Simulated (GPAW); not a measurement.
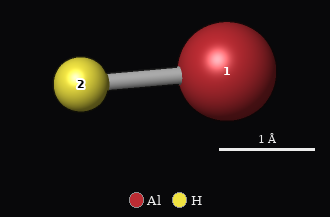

*The structure as given in the input (ball-and-stick view, seen at a tilt; atoms are numbered from 1 in the order of the input). Sticks mark near contacts.*

Bond lengths as drawn: Al–H 1.61 Å.

# Run report: AlH, convergence calculation

System: AlH, SMILES [AlH].
Method: AM05/dzp, RKS, scalar-relativistic datasets (GPAW 26.7.0).

The geometry comes from this level: GFN2-xTB.

Input file (conv.py)
```python
import numpy as np
from ase import Atoms
from ase.units import Debye
from gpaw import GPAW, setup_paths
from gpaw.atom.configurations import parameters
from gpaw.atom.generator import Generator

# Geometry
atoms = Atoms(['Al', 'H'],
    positions=[[  0.000000,   0.000000,   0.000000],
               [  0.000000,   0.000000,   1.613470]])
atoms.center(vacuum=3.5)

# Generate the setups first
for symbol in ['Al', 'H']:
    Generator(symbol, xcname='AM05', scalarrel=True, nofiles=True, txt=None).run(**parameters[symbol])
setup_paths.insert(0, '.')

energies, dipoles, levels = [], [], []
for basis in ['sz(dzp)', 'szp(dzp)', 'dz(dzp)', 'dzp']:
    calculator = GPAW(mode='lcao', xc='AM05', h=0.2, basis=basis, maxiter=200, txt=None)
    atoms.calc = calculator
    energies.append(atoms.get_potential_energy())
    dipoles.append(np.linalg.norm(atoms.get_dipole_moment()) / Debye)
    levels.append(calculator.get_homo_lumo())
    print(f'basis = {basis}: E = {energies[-1]:.4f} eV, dipole = {dipoles[-1]:.3f} D, HOMO = {levels[-1][0]:.3f} eV, {calculator.get_number_of_iterations()} iterations')
```

Launch command:
```bash
python conv.py > conv.log
```

What the program printed
```
basis = sz(dzp): E = -3.5203 eV, dipole = 0.501 D, HOMO = -4.738 eV, 8 iterations
basis = szp(dzp): E = -3.8970 eV, dipole = 0.515 D, HOMO = -4.750 eV, 9 iterations
basis = dz(dzp): E = -3.8359 eV, dipole = 0.461 D, HOMO = -4.444 eV, 8 iterations
basis = dzp: E = -4.0761 eV, dipole = 0.195 D, HOMO = -4.540 eV, 9 iterations
```

Results in brief

- outcome: converged
- hardware: 1 thread of Arm Neoverse V1, 24 GiB of memory available, shared host
- wall time: 14 s
- peak memory: 0.25 GiB
